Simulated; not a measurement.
Abstraction of F: C2HF3 + GeH3 → C2HF2 + GeH3F

Species: C2HF3 (trifluoroethylene) `FC=C(F)F`, singlet; GeH3 `[GeH3]`, doublet; C2HF2 `F/[C]=C\F`, doublet; GeH3F (fluorogermane) `[F][GeH3]`, singlet. A radical takes F: the energy is the difference in strength between the C–F bond broken and the Ge–F bond made.

Shapes, held fixed at every level: PBE0-D4/def2-TZVP. Programs: an electronic-structure code. The zero-point and thermal change to 298 K, harmonic and unscaled (PBE0-D4/def2-TZVP), is +0.1 kJ/mol.

```
                level                    kind  ΔH(298 K) (kJ/mol) core time (sum over the molecules)
        HF/def2-TZVPP            Hartree–Fock               -27.7                                  –
 r2SCAN-D4/def2-TZVPP                meta-GGA                +4.0                               24 s
  B3LYP-D4/def2-TZVPP           global hybrid                +4.8                               16 s
   PBE0-D4/def2-TZVPP           global hybrid               +15.5                               13 s
r2SCAN0-D4/def2-TZVPP           global hybrid                +6.0                               24 s
   wB97M-V/def2-TZVPP  range-separated hybrid               +16.4                               48 s
   wB97X-V/def2-TZVPP  range-separated hybrid                +4.8                               35 s
    B2PLYP/def2-TZVPP           double hybrid                +1.6                               21 s
```

B2PLYP/def2-TZVPP gives ΔH(298 K) = +1.6 kJ/mol; the levels span -27.7 to +16.4. That is about zero within the method's error. They disagree on the sign: 7 of 8 are positive. The median of the levels is +4.8. No measured value is set beside it here. Spin contamination: C2HF2 (⟨S²⟩ up to 0.94). Open shells run unrestricted unless RO is named. Relativity is left out for Ge unless named. Correlated rows may include outer-core shells of Ge, which these sets cover unevenly. Core time is wall time times threads, on shared x86 and Arm servers, and rough.

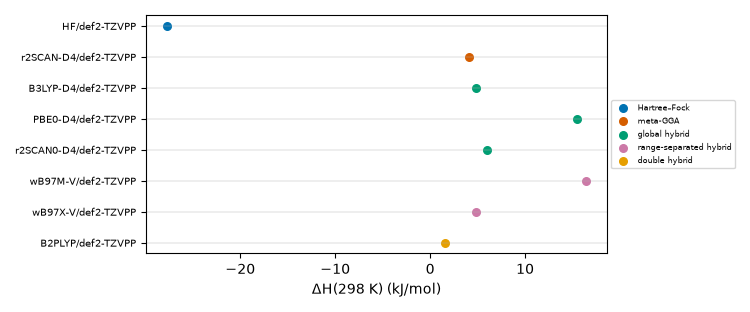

The values of the table, level by level.

Cost: 36 timed runs behind this (inputs of 4 to 6 atoms) needed 0.7 to 84 s of wall time each (median 3 s), on 2 threads (processor not recorded). Among them: PBE0-D4/def2-TZVPP single point (4 runs), 0.7 to 2.6 s each; B3LYP-D4/def2-TZVPP single point (4 runs), 0.95 to 2.9 s each; r2SCAN-D4/def2-TZVPP single point (4 runs), 1.5 to 4.8 s each; wB97X-V/def2-TZVPP single point (4 runs), 2 to 7 s each; wB97M-V/def2-TZVPP single point (4 runs), 2.7 to 9 s each; PBE0-D4/def2-TZVP vibrational analysis (4 runs), 6.5 to 53 s each. This isn't a like-for-like benchmark. The program was a development build.
